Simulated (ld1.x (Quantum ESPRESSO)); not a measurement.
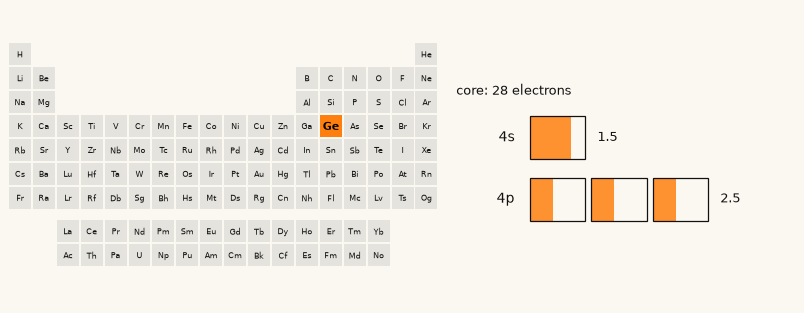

Left, the place of germanium in the periodic table; right, the valence shells of the reference configuration: a box for each of the 2l + 1 orbitals, shaded by the share of the shell that is filled, with the electron count at the right.

# Run report: Ge, pseudopotential generation (part 1 of 2)

System: germanium (Ge, Z = 32), core [Ar] 3d10, reference valence 4s1.5 4p2.5, valence charge 4.
Method: TM potential, PW91, scalar-relativistic, made with ld1.x (Quantum ESPRESSO) 7.5.

**Input file**
```
 &input
   title='Ge', zed=32., rel=1, dft='PW91', iswitch=3,
   config='[Ar] 3d10 4s1.5 4p2.5 4d-2',
   nld=3, rlderiv=2.00, eminld=-3.0, emaxld=5.0, deld=0.02
 /
 &inputp
   pseudotype=2, tm=.true., lloc=0,
   nlcc=.true., rcore=0.90,
   file_pseudopw='Ge.UPF', file_wfcaegen='ae.wfc', file_wfcncgen='nc.wfc', file_beta='beta', file_chi='chi'
 /
3
4P  2  1   2.50   0.00  1.80  1.80  0.0
4D  3  2  -2.00   0.10  1.85  1.85  0.0
4S  1  0   1.50   0.00  1.30  1.30  0.0
 &test
   configts(1)='4s1.5 4p2.5'
 /
```

**Input of the test run**
```
 &input
   title='Ge', zed=32., rel=1, dft='PW91', iswitch=2,
   config='[Ar] 3d10 4s1.5 4p2.5 4d-2'
 /
 &test
   file_pseudo='Ge.UPF', nconf=8,
   configts(1)='4s1.5 4p2.5',
   configts(2)='4s2 4p2',
   configts(3)='4s2 4p1',
   configts(4)='4s2 4p0',
   configts(5)='4s1 4p3',
   configts(6)='4s0 4p4',
   configts(7)='4s2 4p2.3',
   configts(8)='4s1 4p0'
 /
```

Command:
```bash
ld1.x < Ge.in > Ge.out
```

**The program's output**
```
     Program LD1 v.7.5
     --------------------------- All-electron run ----------------------------

     Ge
     scalar relativistic calculation

     atomic number is 32.00
     dft =PW91   lsd =0 sic =0 latt =0  beta=0.20 tr2=1.0E-14
     Exchange-correlation= PW91
                           (   1   4   2   2   0   0   0)
     mesh =1207 r(mesh) = 100.41023 a.u. xmin = -7.00 dx = 0.01250
     1 Ry =  13.60569312 eV, c = 137.03599908

     n l     nl                  e(Ry)          e(Ha)          e(eV)
     1 0     1S 1( 2.00)      -805.8514      -402.9257    -10964.1672
     2 0     2S 1( 2.00)      -100.9108       -50.4554     -1372.9619
     2 1     2P 1( 6.00)       -88.2049       -44.1024     -1200.0885
     3 0     3S 1( 2.00)       -12.4501        -6.2251      -169.3924
     3 1     3P 1( 6.00)        -8.5684        -4.2842      -116.5791
     3 2     3D 1(10.00)        -2.2254        -1.1127       -30.2777
     4 0     4S 1( 1.50)        -0.9038        -0.4519       -12.2967
     4 1     4P 1( 2.50)        -0.3156        -0.1578        -4.2942

     final scf error:  3.6E-15 reached in  33 iterations

     Etot =   -4198.325043 Ry,   -2099.162522 Ha,  -57121.122169 eV

     Ekin =    4274.282519 Ry,    2137.141260 Ha,   58154.576277 eV
     Encl =  -10115.490429 Ry,   -5057.745214 Ha, -137628.258565 eV
     Eh   =    1802.787332 Ry,     901.393666 Ha,   24528.171202 eV
     Exc  =    -159.904465 Ry,     -79.952233 Ha,   -2175.611083 eV

     normalization and overlap integrals

     s(1S/1S) =  1.000000  <r> =   0.0470  <r2> =    0.0030  r(max) =   0.0309
     s(2S/2S) =  1.000000  <r> =   0.2100  <r2> =    0.0520  r(max) =   0.1754
     s(2P/2P) =  1.000000  <r> =   0.1837  <r2> =    0.0413  r(max) =   0.1418
     s(3S/3S) =  1.000000  <r> =   0.6242  <r2> =    0.4495  r(max) =   0.5402
     s(3P/3P) =  1.000000  <r> =   0.6469  <r2> =    0.4928  r(max) =   0.5402
     s(3D/3D) =  1.000000  <r> =   0.7353  <r2> =    0.6938  r(max) =   0.5012
     s(4S/4S) =  1.000000  <r> =   2.0959  <r2> =    5.0780  r(max) =   1.7277
     s(4P/4P) =  1.000000  <r> =   2.8337  <r2> =    9.5869  r(max) =   2.1908

     ------------------------ End of All-electron run ------------------------

     --------------------- Generating NC pseudopotential ---------------------

      Generating local pot.: lloc=0, matching radius rcloc =   1.3000

      Computing core charge for nlcc:

       r > 0.90 : true rho core
       r < 0.90 : rho core = a sin(br)/r    a=  25.15  b=   2.82

      Integrated core pseudo-charge :  12.23

      Wfc   4P  rcut= 1.794  Using Troullier-Martins method

      Wfc   4D  rcut= 1.839  Using Troullier-Martins method

     ------------------- End of pseudopotential generation -------------------

     --------------------------- All-electron run ----------------------------

     Ge
     scalar relativistic calculation

     atomic number is 32.00
     dft =PW91   lsd =0 sic =0 latt =0  beta=0.20 tr2=1.0E-14
     Exchange-correlation= PW91
                           (   1   4   2   2   0   0   0)
     mesh =1207 r(mesh) = 100.41023 a.u. xmin = -7.00 dx = 0.01250
     1 Ry =  13.60569312 eV, c = 137.03599908

     n l     nl                  e(Ry)          e(Ha)          e(eV)
     1 0     1S 1( 2.00)      -805.8514      -402.9257    -10964.1672
     2 0     2S 1( 2.00)      -100.9108       -50.4554     -1372.9619
     2 1     2P 1( 6.00)       -88.2049       -44.1024     -1200.0885
     3 0     3S 1( 2.00)       -12.4501        -6.2251      -169.3924
     3 1     3P 1( 6.00)        -8.5684        -4.2842      -116.5791
     3 2     3D 1(10.00)        -2.2254        -1.1127       -30.2777
     4 0     4S 1( 1.50)        -0.9038        -0.4519       -12.2967
     4 1     4P 1( 2.50)        -0.3156        -0.1578        -4.2942

     final scf error:  3.6E-15 reached in  33 iterations

     Etot =   -4198.325043 Ry,   -2099.162522 Ha,  -57121.122169 eV

     Ekin =    4274.282519 Ry,    2137.141260 Ha,   58154.576277 eV
     Encl =  -10115.490429 Ry,   -5057.745214 Ha, -137628.258565 eV
     Eh   =    1802.787332 Ry,     901.393666 Ha,   24528.171202 eV
     Exc  =    -159.904465 Ry,     -79.952233 Ha,   -2175.611083 eV

     normalization and overlap integrals

     s(1S/1S) =  1.000000  <r> =   0.0470  <r2> =    0.0030  r(max) =   0.0309
     s(2S/2S) =  1.000000  <r> =   0.2100  <r2> =    0.0520  r(max) =   0.1754
     s(2P/2P) =  1.000000  <r> =   0.1837  <r2> =    0.0413  r(max) =   0.1418
     s(3S/3S) =  1.000000  <r> =   0.6242  <r2> =    0.4495  r(max) =   0.5402
     s(3P/3P) =  1.000000  <r> =   0.6469  <r2> =    0.4928  r(max) =   0.5402
     s(3D/3D) =  1.000000  <r> =   0.7353  <r2> =    0.6938  r(max) =   0.5012
     s(4S/4S) =  1.000000  <r> =   2.0959  <r2> =    5.0780  r(max) =   1.7277
     s(4P/4P) =  1.000000  <r> =   2.8337  <r2> =    9.5869  r(max) =   2.1908

     ------------------------ End of All-electron run ------------------------

     Computing logarithmic derivative in   1.99478
     Computing logarithmic derivative in   1.99478
     Computing the partial wave expansion
       no projector for channel:   0
     R is outside the sphere for l=    1 j= 0.00
     R is outside the sphere for l=    2 j= 0.00

     ---------------------- Testing the pseudopotential ----------------------

     Ge
     scalar relativistic calculation

     atomic number is 32.00   valence charge is  4.00
     dft =PW91   lsd =0 sic =0 latt =0  beta=0.20 tr2=1.0E-14
     mesh =1207 r(mesh) = 100.41023 xmin = -7.00 dx = 0.01250

     n l     nl             e AE (Ry)        e PS (Ry)    De AE-PS (Ry)
     1 0     4S   1( 1.50)       -0.90379       -0.90379       -0.00001
     2 1     4P   1( 2.50)       -0.31562       -0.31561       -0.00000

     eps = 8.9E-15  iter = 12

     Etot =   -4198.325043 Ry,   -2099.162522 Ha,  -57121.122169 eV
     Etotps =   -31.928873 Ry,     -15.964436 Ha,    -434.414443 eV

     Ekin =       2.762018 Ry,       1.381009 Ha,      37.579170 eV
     Encl =     -13.344314 Ry,      -6.672157 Ha,    -181.558640 eV
     Ehrt =       5.699387 Ry,       2.849693 Ha,      77.544108 eV
     Ecxc =     -27.034916 Ry,     -13.517458 Ha,    -367.828776 eV
     (Ecc =     -24.497443 Ry,     -12.248722 Ha,    -333.304697 eV)
     Epseu=      -0.011047 Ry,      -0.005524 Ha,      -0.150305 eV

     ---------------------- End of pseudopotential test ----------------------
```

**Output of the test run (extracts)**
```
     ---------------------- Testing the pseudopotential ----------------------

     Ge
     scalar relativistic calculation

     atomic number is 32.00   valence charge is  4.00
     dft =PW91   lsd =0 sic =0 latt =0  beta=0.20 tr2=1.0E-14
     mesh =1207 r(mesh) = 100.41023 xmin = -7.00 dx = 0.01250

     n l     nl             e AE (Ry)        e PS (Ry)    De AE-PS (Ry)
     1 0     4S   1( 1.50)       -0.90379       -0.90379       -0.00001
     2 1     4P   1( 2.50)       -0.31562       -0.31561       -0.00000

     eps = 8.5E-15  iter = 12

     Etot =   -4198.325043 Ry,   -2099.162522 Ha,  -57121.122169 eV
     Etotps =   -31.928873 Ry,     -15.964436 Ha,    -434.414443 eV

     Ekin =       2.762018 Ry,       1.381009 Ha,      37.579171 eV
     Encl =     -13.344314 Ry,      -6.672157 Ha,    -181.558640 eV
     Ehrt =       5.699387 Ry,       2.849693 Ha,      77.544108 eV
     Ecxc =     -27.034916 Ry,     -13.517458 Ha,    -367.828776 eV
     (Ecc =     -24.497443 Ry,     -12.248722 Ha,    -333.304697 eV)
     Epseu=      -0.011047 Ry,      -0.005524 Ha,      -0.150305 eV

     ---------------------- End of pseudopotential test ----------------------

     ---------------------- Testing the pseudopotential ----------------------

     Ge
     scalar relativistic calculation

     atomic number is 32.00   valence charge is  4.00
     dft =PW91   lsd =0 sic =0 latt =0  beta=0.20 tr2=1.0E-14
     mesh =1207 r(mesh) = 100.41023 xmin = -7.00 dx = 0.01250

     n l     nl             e AE (Ry)        e PS (Ry)    De AE-PS (Ry)
     1 0     4S   1( 2.00)       -0.86760       -0.86644       -0.00116
     2 1     4P   1( 2.00)       -0.28962       -0.28945       -0.00017

     eps = 1.6E-15  iter =  9

     Etot =   -4198.616591 Ry,   -2099.308295 Ha,  -57125.088873 eV
     Etotps =   -32.220189 Ry,     -16.110095 Ha,    -438.378007 eV
     dEtot_ae =      -0.291547 Ry
     dEtot_ps =      -0.291317 Ry,   Delta E=      -0.000231 Ry

     Ekin =       2.616581 Ry,       1.308290 Ha,      35.600392 eV
     Encl =     -13.535930 Ry,      -6.767965 Ha,    -184.165704 eV
     Ehrt =       5.825889 Ry,       2.912944 Ha,      79.265253 eV
     Ecxc =     -27.117983 Ry,     -13.558992 Ha,    -368.958955 eV
     (Ecc =     -24.497443 Ry,     -12.248722 Ha,    -333.304697 eV)
     Epseu=      -0.008746 Ry,      -0.004373 Ha,      -0.118992 eV

     ---------------------- End of pseudopotential test ----------------------

     ---------------------- Testing the pseudopotential ----------------------

     Ge
     scalar relativistic calculation

     atomic number is 32.00   valence charge is  4.00
     dft =PW91   lsd =0 sic =0 latt =0  beta=0.20 tr2=1.0E-14
     mesh =1207 r(mesh) = 100.41023 xmin = -7.00 dx = 0.01250

     n l     nl             e AE (Ry)        e PS (Ry)    De AE-PS (Ry)
     1 0     4S   1( 2.00)       -1.46678       -1.46691        0.00013
     2 1     4P   1( 1.00)       -0.83154       -0.83199        0.00046

     eps = 5.4E-15  iter = 10

     Etot =   -4198.065195 Ry,   -2099.032597 Ha,  -57117.586748 eV
     Etotps =   -31.668713 Ry,     -15.834357 Ha,    -430.874792 eV
     dEtot_ae =       0.259849 Ry
     dEtot_ps =       0.260160 Ry,   Delta E=      -0.000311 Ry

     Ekin =       2.186479 Ry,       1.093239 Ha,      29.748562 eV
     Encl =     -10.874449 Ry,      -5.437225 Ha,    -147.954419 eV
     Ehrt =       3.693077 Ry,       1.846538 Ha,      50.246868 eV
     Ecxc =     -26.668689 Ry,     -13.334345 Ha,    -362.846003 eV
     (Ecc =     -24.497443 Ry,     -12.248722 Ha,    -333.304697 eV)
     Epseu=      -0.005130 Ry,      -0.002565 Ha,      -0.069800 eV

     ---------------------- End of pseudopotential test ----------------------

     ---------------------- Testing the pseudopotential ----------------------

     Ge
     scalar relativistic calculation

     atomic number is 32.00   valence charge is  4.00
     dft =PW91   lsd =0 sic =0 latt =0  beta=0.20 tr2=1.0E-14
     mesh =1207 r(mesh) = 100.41023 xmin = -7.00 dx = 0.01250

     n l     nl             e AE (Ry)        e PS (Ry)    De AE-PS (Ry)
     1 0     4S   1( 2.00)       -2.15829       -2.16303        0.00474
     2 1     4P   1( 0.00)       -1.46297       -1.46638        0.00342

     eps = 8.9E-15  iter =  9

     Etot =   -4196.924196 Ry,   -2098.462098 Ha,  -57102.062670 eV
     Etotps =   -30.525868 Ry,     -15.262934 Ha,    -415.325593 eV
     dEtot_ae =       1.400847 Ry
     dEtot_ps =       1.403005 Ry,   Delta E=      -0.002157 Ry

     Ekin =       1.441590 Ry,       0.720795 Ha,      19.613836 eV
     Encl =      -7.694327 Ry,      -3.847164 Ha,    -104.686653 eV
     Ehrt =       1.857036 Ry,       0.928518 Ha,      25.266261 eV
     Ecxc =     -26.130167 Ry,     -13.065084 Ha,    -355.519037 eV
     (Ecc =     -24.497443 Ry,     -12.248722 Ha,    -333.304697 eV)

     ---------------------- End of pseudopotential test ----------------------

     ---------------------- Testing the pseudopotential ----------------------

     Ge
     scalar relativistic calculation

     atomic number is 32.00   valence charge is  4.00
     dft =PW91   lsd =0 sic =0 latt =0  beta=0.20 tr2=1.0E-14
     mesh =1207 r(mesh) = 100.41023 xmin = -7.00 dx = 0.01250

     n l     nl             e AE (Ry)        e PS (Ry)    De AE-PS (Ry)
     1 0     4S   1( 1.00)       -0.93791       -0.93929        0.00138
     2 1     4P   1( 3.00)       -0.34021       -0.34046        0.00025

     eps = 2.7E-15  iter =  9

     Etot =   -4198.028574 Ry,   -2099.014287 Ha,  -57117.088503 eV
     Etotps =   -31.632103 Ry,     -15.816052 Ha,    -430.376688 eV
     dEtot_ae =       0.296469 Ry
     dEtot_ps =       0.296770 Ry,   Delta E=      -0.000301 Ry

     Ekin =       2.918008 Ry,       1.459004 Ha,      39.701528 eV
     Encl =     -13.169010 Ry,      -6.584505 Ha,    -179.173514 eV
     Ehrt =       5.586360 Ry,       2.793180 Ha,      76.006304 eV
     Ecxc =     -26.954132 Ry,     -13.477066 Ha,    -366.729645 eV
     (Ecc =     -24.497443 Ry,     -12.248722 Ha,    -333.304697 eV)
     Epseu=      -0.013330 Ry,      -0.006665 Ha,      -0.181361 eV

     ---------------------- End of pseudopotential test ----------------------
```

(Continued in part 2.) Outcome of the run: generated, with a ghost state.

Time and hardware: the run behind this needed 2 s of wall time on one thread (processor not recorded).
